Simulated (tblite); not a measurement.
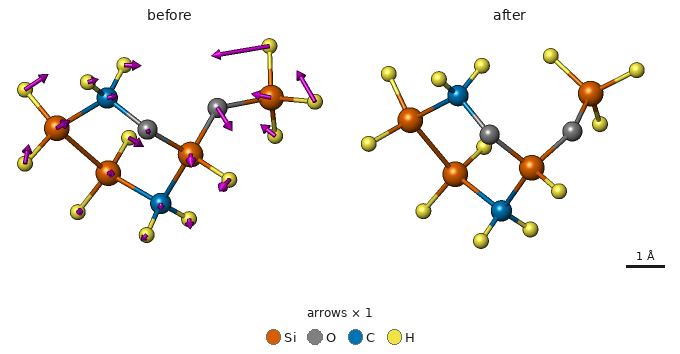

The structure of C₂H₁₂O₂Si₄ before (left) and after (right) a relaxation, at one scale. The purple arrows give the displacements, at their true length.

The picture is a ball-and-stick view, seen at a tilt.

All numbers below come from GFN2-xTB geometry optimisation, gas phase in tblite 0.8.0. 

> Summarise the run.

The atom that moves furthest after the best rigid fit is an H atom (1.60 Å). Largest moves by element: H 1.60 Å, O 0.80 Å, Si 0.55 Å, C 0.29 Å. Near-neighbour distances that change, for instance: C–Si 1.840 → 1.907 Å, O–Si 1.679 → 1.617 Å, C–Si 1.892 → 1.921 Å, C–O 1.444 → 1.416 Å. Bond angles that change, for instance: Si–O–Si 138.1° → 154.6°, C–Si–H 108.1° → 118.1°, Si–O–C 120.0° → 128.7°. Among other motions, torsion angles change about O–Si by about 135°, O–Si by about 130°. Over 168 geometry steps the energy falls by 47.2 kJ/mol. The run took 3.1 s on 1 thread of Arm Neoverse N1, with other jobs on the host.
